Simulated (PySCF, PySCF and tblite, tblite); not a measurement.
# C7H8F+: a path driven as rotation about a bond, and NMR exchange

How fast is rotation about a bond in C7H8F+ (`C#C[C+](C)/C(F)=C\C`), and when do the exchanging lines merge?

Programs: PySCF 2.14.0 with density-fitted response routines of our own, and tblite 0.8.0. All values are computed, except where a source is named. Atoms count from 0 throughout.

### 1 The starting structure

16 atoms, charge 1, multiplicity 1; geometry from: force field or distance geometry start.

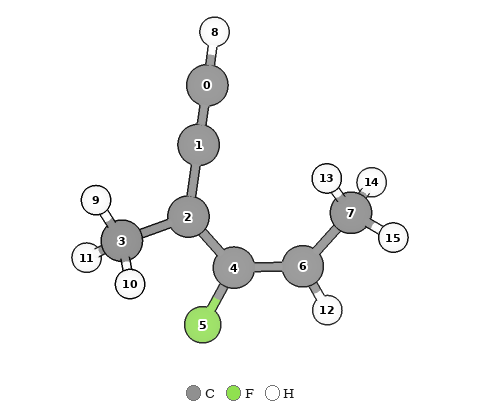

The starting geometry (carbon grey, fluorine green, hydrogen white), atoms numbered.

### 2 GFN2-xTB relaxation, start minimum

What the job is given:

```
{"job": {"xc": "GFN2-xTB", "basis": "xTB", "kind": "relax"}, "charge": 1, "multiplicity": 1}
C     -1.662700     1.974400     0.380100
C     -1.264000     0.868500     0.192000
C     -0.776300    -0.465700    -0.010000
C     -1.679500    -1.626900     0.238800
C      0.446500    -0.721700    -0.716000
F      0.404100    -1.766800    -1.586100
C      1.617600    -0.067600    -0.627200
C      1.986400     1.058600     0.292900
H     -2.032300     2.962000     0.538800
H     -2.466400    -1.384300     0.974800
H     -1.113700    -2.477800     0.656500
H     -2.168100    -1.965100    -0.676200
H      2.417900    -0.418200    -1.255900
H      1.290100     1.173200     1.120700
H      2.027900     2.000800    -0.269500
H      2.964900     0.865400     0.734800
```

Command:

```console
$ OMP_NUM_THREADS=1 python ens_run.py task.json out
```

One launch serves the whole session.

Standard output:

```text
step      E/eV     max force
  0    -631.90795    3.963
  1    -631.83127    6.817
  2    -632.06555    0.778
  3    -632.09832    0.681
  4    -632.13208    0.812
  5    -632.15131    0.295
  6    -632.15779    0.277
  7    -632.16726    0.252
  8    -632.17344    0.220
  9    -632.17877    0.230
 10    -632.18353    0.204
 11    -632.18886    0.190
 12    -632.19368    0.204
 13    -632.19779    0.157
 14    -632.20169    0.198
 15    -632.20671    0.291
 16    -632.21402    0.339
 17    -632.22270    0.286
 18    -632.23081    0.203
 19    -632.23848    0.211
 20    -632.24673    0.288
 21    -632.25590    0.293
 22    -632.26340    0.201
 23    -632.26792    0.182
 24    -632.27131    0.131
 25    -632.27502    0.170
 26    -632.27871    0.135
 27    -632.28177    0.141
 28    -632.28469    0.149
 29    -632.28827    0.196
 30    -632.29274    0.232
 31    -632.29772    0.176
 32    -632.30271    0.223
 33    -632.30806    0.203
 34    -632.31443    0.231
 35    -632.32096    0.219
 36    -632.32519    0.199
 37    -632.32881    0.230
 38    -632.33192    0.156
 39    -632.33590    0.135
 40    -632.33756    0.091
 41    -632.33914    0.100
 42    -632.34025    0.087
 43    -632.34194    0.092
 44    -632.34384    0.106
 45    -632.34544    0.105
 46    -632.34659    0.083
 47    -632.34760    0.066
 48    -632.34845    0.072
 49    -632.34927    0.101
 50    -632.35012    0.074
 51    -632.35090    0.069
 52    -632.35145    0.043
 53    -632.35174    0.043
 54    -632.35201    0.035
 55    -632.35230    0.035
 56    -632.35255    0.039
 57    -632.35269    0.026
 58    -632.35276    0.026
 59    -632.35283    0.023
 60    -632.35294    0.032
 61    -632.35308    0.059
 62    -632.35321    0.041
 63    -632.35330    0.036
 64    -632.35339    0.039
 65    -632.35349    0.035
 66    -632.35364    0.047
 67    -632.35381    0.024
 68    -632.35388    0.017
 69    -632.35392    0.015
 70    -632.35395    0.012
 71    -632.35398    0.012
 72    -632.35401    0.014
 73    -632.35405    0.017
 74    -632.35408    0.024
 75    -632.35412    0.021
 76    -632.35416    0.016
 77    -632.35420    0.016
 78    -632.35425    0.025
 79    -632.35431    0.029
 80    -632.35437    0.024
 81    -632.35444    0.024
 82    -632.35453    0.024
 83    -632.35464    0.028
 84    -632.35477    0.026
 85    -632.35490    0.022
 86    -632.35501    0.026
 87    -632.35512    0.038
 88    -632.35522    0.036
 89    -632.35531    0.021
 90    -632.35539    0.024
 91    -632.35546    0.027
 92    -632.35553    0.025
 93    -632.35558    0.016
 94    -632.35561    0.014
 95    -632.35563    0.019
 96    -632.35567    0.028
 97    -632.35573    0.032
 98    -632.35583    0.024
 99    -632.35592    0.020
100    -632.35602    0.030
101    -632.35613    0.035
102    -632.35624    0.026
103    -632.35631    0.017
104    -632.35635    0.020
105    -632.35638    0.023
106    -632.35641    0.016
107    -632.35645    0.012
108    -632.35647    0.011
109    -632.35649    0.013
110    -632.35651    0.014
111    -632.35654    0.010
112    -632.35658    0.010
113    -632.35660    0.011
114    -632.35662    0.009
115    -632.35663    0.008
116    -632.35664    0.009
117    -632.35664    0.005
118    -632.35665    0.005
119    -632.35665    0.003
```

Hardware: 1 thread of Intel Xeon 6975P-C, shared host.

Relaxing gained 0.449 eV and moved the atoms by 0.59 Å on average (rms).

### 3 Relaxed scan, rotation

What the job is given:

```
{"job": {"xc": "GFN2-xTB", "basis": "xTB", "coordinate": [["t", [5, 4, 2, 1], 0.25], ["t", [5, 4, 2, 3], 0.25], ["t", [6, 4, 2, 1], 0.25], ["t", [6, 4, 2, 3], 0.25]], "kind": "drive"}, "charge": 1, "multiplicity": 1}
C     -1.548809     1.748079     1.013502
C     -1.106403     0.724373     0.543969
C     -0.769537    -0.520972     0.025722
C     -1.822011    -1.538010    -0.040928
C      0.522880    -0.847640    -0.433599
F      0.624358    -2.105520    -0.894602
C      1.676162    -0.107315    -0.487169
C      1.910992     1.264549    -0.076716
H     -1.891009     2.660057     1.417911
H     -2.775394    -1.178047     0.334225
H     -1.510127    -2.431141     0.512345
H     -1.929610    -1.894090    -1.071692
H      2.529293    -0.639487    -0.900274
H      1.042626     1.766672     0.334432
H      2.302930     1.825565    -0.931870
H      2.736060     1.281872     0.643334
```

Standard output:

```text
point  coordinate     E/eV
  0    -75.500     -632.32679
  1    -61.100     -632.23366
  2    -46.700     -632.07120
  3    -32.000     -631.85280
  4    -16.900     -631.61262
  5      0.200     -631.41400
  6     17.000     -631.62997
  7     31.800     -631.84048
  8     46.400     -632.01354
  9     60.900     -632.13138
 10     75.500     -632.21162
 11     89.900     -632.22572
```

Hardware: 1 thread of Intel Xeon 6975P-C, shared host.

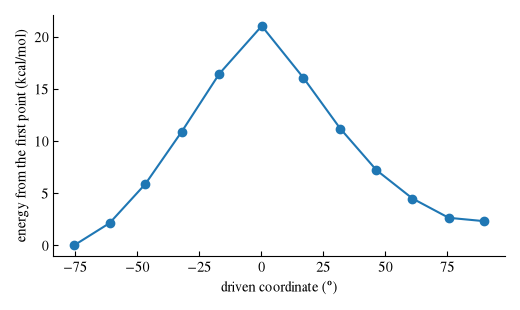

Energy along the scan.

### 4 Nudged elastic band, leg 1

Changed since step 3:

```diff
@@ -1,2 +1,2 @@
-{"job": {"xc": "GFN2-xTB", "basis": "xTB", "coordinate": [["t", [5, 4, 2, 1], 0.25], ["t", [5, 4, 2, 3], 0.25], ["t", [6, 4, 2, 1], 0.25], ["t", [6, 4, 2, 3], 0.25]], "kind": "drive"}, "charge": 1, "multiplicity": 1}
+{"job": {"xc": "GFN2-xTB", "basis": "xTB", "kind": "neb"}, "charge": 1, "multiplicity": 1}
 C     -1.548809     1.748079     1.013502
```

Standard output:

```text
image   E - E0 / eV
  0       0.0000
  1       0.1368
  2       0.5397
  3       0.8836
  4       0.3380
  5       0.1554
  6       0.1084
```

Hardware: 1 thread of Intel Xeon 6975P-C, shared host.

The run did not converge, so its numbers are no properties of the molecule.

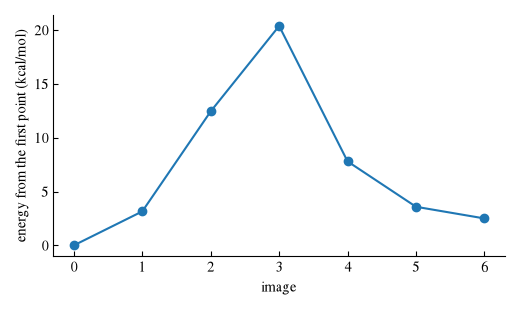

Energy along the band.

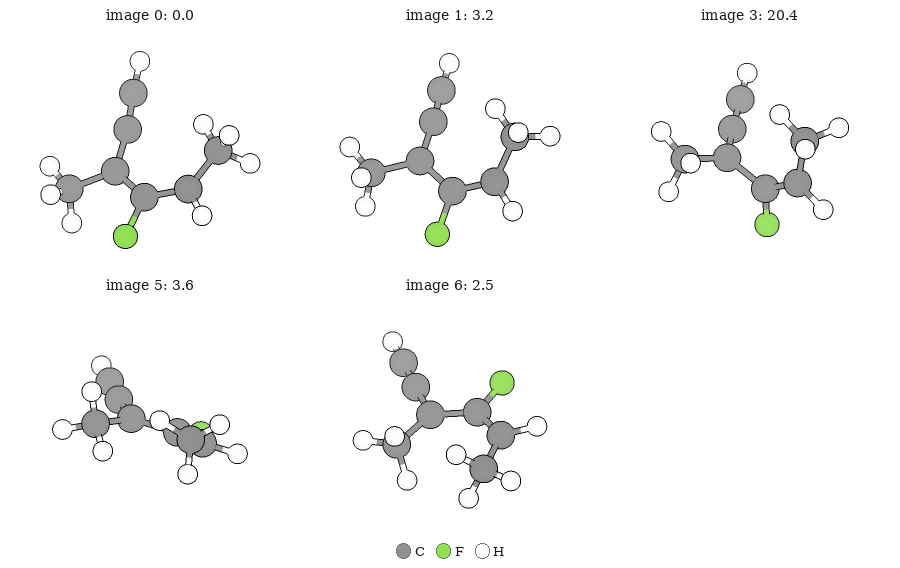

Images along the band, with energies in kcal/mol.

### 5 Saddle search, leg 1

What the job is given:

```
{"job": {"xc": "GFN2-xTB", "basis": "xTB", "kind": "saddle"}, "charge": 1, "multiplicity": 1}
C     -2.219770     1.970290    -0.059048
C     -1.593590     0.928021    -0.049840
C     -0.871930    -0.238471    -0.102359
C     -1.229760    -1.409159     0.649936
C      0.271088    -0.287411    -1.057643
F     -0.167816    -0.699731    -2.268247
C      1.536532     0.008116    -0.813739
C      2.055958     0.476595     0.495070
H     -2.776985     2.869103    -0.060321
H     -2.056422    -1.259102     1.341310
H     -0.348068    -1.838486     1.144750
H     -1.483848    -2.206499    -0.069836
H      2.245509    -0.106001    -1.622216
H      1.263016     0.687400     1.210041
H      2.648853     1.377639     0.346349
H      2.727234    -0.272302     0.915792
```

Standard output:

```text
step      E/eV     max force
  0    -631.41400   0.0406
  1    -631.41628   0.1197
  2    -631.41570   0.0333
  3    -631.41671   0.0545
  4    -631.41683   0.0901
  5    -631.41636   0.1083
  6    -631.41714   0.0045
  7    -631.41718   0.0081
  8    -631.41719   0.0014
lowest wavenumbers (cm-1): -384.0 90.6 117.2 130.8 146.7 185.7
```

Point group C1; 1 imaginary mode, 384i cm⁻¹, carried by C1, F5, C3, C6. Steps downhill from it reached both ends.

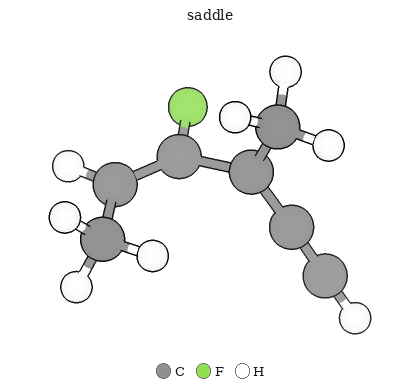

The saddle point.

### 6 Shieldings, start: CAM-B3LYP/pcSseg-1

What the job is given:

```
{"job": {"kind": "nmr", "xc": "CAM-B3LYP", "basis": "pcSseg-1", "pop": false}, "charge": 1, "multiplicity": 1}
C     -1.548809     1.748079     1.013502
C     -1.106403     0.724373     0.543969
C     -0.769537    -0.520972     0.025722
C     -1.822011    -1.538010    -0.040928
C      0.522880    -0.847640    -0.433599
F      0.624358    -2.105520    -0.894602
C      1.676162    -0.107315    -0.487169
C      1.910992     1.264549    -0.076716
H     -1.891009     2.660057     1.417911
H     -2.775394    -1.178047     0.334225
H     -1.510127    -2.431141     0.512345
H     -1.929610    -1.894090    -1.071692
H      2.529293    -0.639487    -0.900274
H      1.042626     1.766672     0.334432
H      2.302930     1.825565    -0.931870
H      2.736060     1.281872     0.643334
```

Standard output:

```text
coarse grid: 13648 points
cycle   1  E = -370.6385096212  dE =  1.641e+00  |g| = 6.248e-01  |ddm| = 3.914e+00
cycle   2  E = -370.5982836943  dE =  4.023e-02  |g| = 8.234e-01  |ddm| = 1.429e+00
cycle   3  E = -370.7211271177  dE = -1.228e-01  |g| = 1.028e-01  |ddm| = 7.416e-01
cycle   4  E = -370.7224847245  dE = -1.358e-03  |g| = 6.970e-02  |ddm| = 1.168e-01
cycle   5  E = -370.7236221204  dE = -1.137e-03  |g| = 1.424e-02  |ddm| = 5.412e-02
cycle   6  E = -370.7236641863  dE = -4.207e-05  |g| = 4.020e-03  |ddm| = 1.535e-02
cycle   7  E = -370.7236686512  dE = -4.465e-06  |g| = 1.039e-03  |ddm| = 5.569e-03
final grid: 133040 points
cycle   8  E = -370.7943609758  dE = -3.329e-05  |g| = 4.536e-03  |ddm| = 2.969e-02
cycle   9  E = -370.7943614638  dE = -4.880e-07  |g| = 4.679e-03  |ddm| = 8.306e-03
cycle  10  E = -370.7943653941  dE = -3.930e-06  |g| = 6.783e-04  |ddm| = 3.963e-03
cycle  11  E = -370.7943654671  dE = -7.293e-08  |g| = 1.351e-04  |ddm| = 6.539e-04
cycle  12  E = -370.7943654705  dE = -3.414e-09  |g| = 6.736e-05  |ddm| = 2.061e-04
cycle  13  E = -370.7943654716  dE = -1.104e-09  |g| = 2.011e-05  |ddm| = 6.396e-05
cycle  14  E = -370.7943654717  dE = -1.061e-10  |g| = 8.813e-06  |ddm| = 2.279e-05
converged SCF energy = -370.7943654717

GIAO shielding tensors (ppm)
atom      isotropic    diamagn.    paramagn.     s11        s22        s33       span
  0 C        2.775     257.605    -254.830    -40.515     21.017     27.823     68.338
  1 C       94.253     254.072    -159.819     -2.191     -2.133    287.081    289.272
  2 C      -31.391     263.312    -294.702   -180.982    -63.150    149.960    330.942
  3 C      145.421     241.204     -95.783    109.834    156.607    169.821     59.987
  4 C        9.070     251.012    -241.942    -95.496     40.397     82.307    177.803
  5 F      271.034     475.731    -204.697    212.409    269.636    331.057    118.648
  6 C      -19.918     260.790    -280.707   -134.132    -72.844    147.222    281.354
  7 C      157.812     251.332     -93.520    121.818    175.171    176.447     54.629
  8 H       23.364      32.152      -8.788     21.658     23.308     25.126      3.468
  9 H       28.106      26.837       1.269     23.889     28.097     32.333      8.445
 10 H       28.047      25.407       2.640     24.120     26.836     33.186      9.066
 11 H       28.038      25.429       2.609     24.095     26.866     33.152      9.057
 12 H       22.758      28.609      -5.852     18.577     21.331     28.365      9.788
 13 H       27.476      31.565      -4.089     21.352     27.524     33.551     12.199
 14 H       28.350      26.429       1.921     25.033     25.612     34.405      9.372
 15 H       28.342      26.405       1.937     25.007     25.625     34.394      9.387
```

It took 21 s on 1 thread of Intel Xeon 6975P-C, shared host; peak memory 0.88 GiB.

In short: HOMO -14.03 eV, LUMO -7.97 eV.

[end of part 1 of 2]
